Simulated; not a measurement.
The calculation's input:

```
crystal:
  periodic: [false, false, false]
  atoms:
    - { symbol: Ga, position_ang: [0.038029, 0.126892, 0.122983] }
    - { symbol: "N", position_ang: [-0.033309, -0.009355, 2.01192] }
    - { symbol: H, position_ang: [-0.920804, 0.235586, 2.444591] }
    - { symbol: H, position_ang: [0.714666, 0.487099, 2.491274] }
    - { symbol: Cl, position_ang: [1.846329, 0.760488, -0.814905] }
    - { symbol: O, position_ang: [-1.374914, -0.14729, -0.91715] }
    - { symbol: H, position_ang: [-2.17295, -0.399254, -0.440933] }
    - { symbol: S, position_ang: [0.774649, -3.174516, 0.869044] }
    - { symbol: H, position_ang: [-0.530828, -3.454622, 0.673026] }
    - { symbol: H, position_ang: [0.479432, -2.198627, 1.803049] }
basis:
  gaussian: { orbitals: def2-SVP }
hamiltonian:
  xc: pbe0
relax:
  f_tol: 0.03
  max_steps: 50
output:
  orbitals: {}
```

Run with:

```sh
dft run input.yaml --threads 4 --pin off --max-ram 5120MiB --backend cpu --events-out ev --progress --plain --runs-dir out
```

The fields are those of the run's last geometry, not of the input's.

Level of theory: RKS PBE0/def2-SVP.

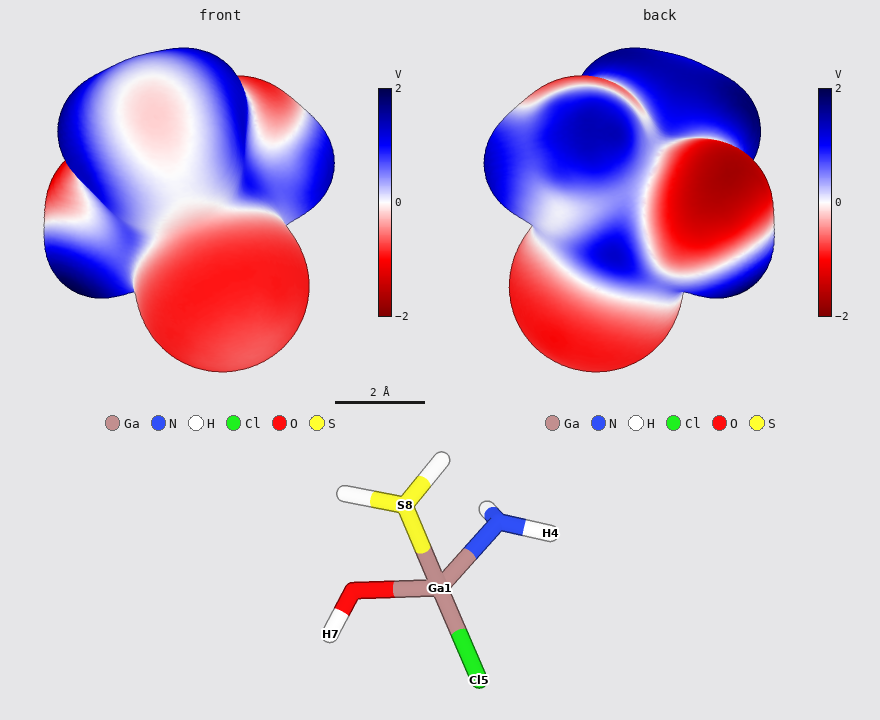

ClGaH5NOS. The electrostatic potential painted on the density surface at 0.002 e/bohr³, seen from the front and from behind; the colour scale runs from red (negative) to blue (positive). The bare structure is drawn below in the same view.

Describe the electrostatic potential map.

Answer. The most negative region (about −1.7 V) lies over O6, the most positive (about +1.9 V) over H7. O6 is a likely acceptor of a hydrogen bond.

Run time: the PBE0/def2-SVP relaxation behind this (10 atoms in its input) needed 77 s on 4 threads of Intel Xeon Platinum 8488C (Sapphire Rapids), with a peak memory of 0.34 GiB. The host was shared, and the program was a development build.
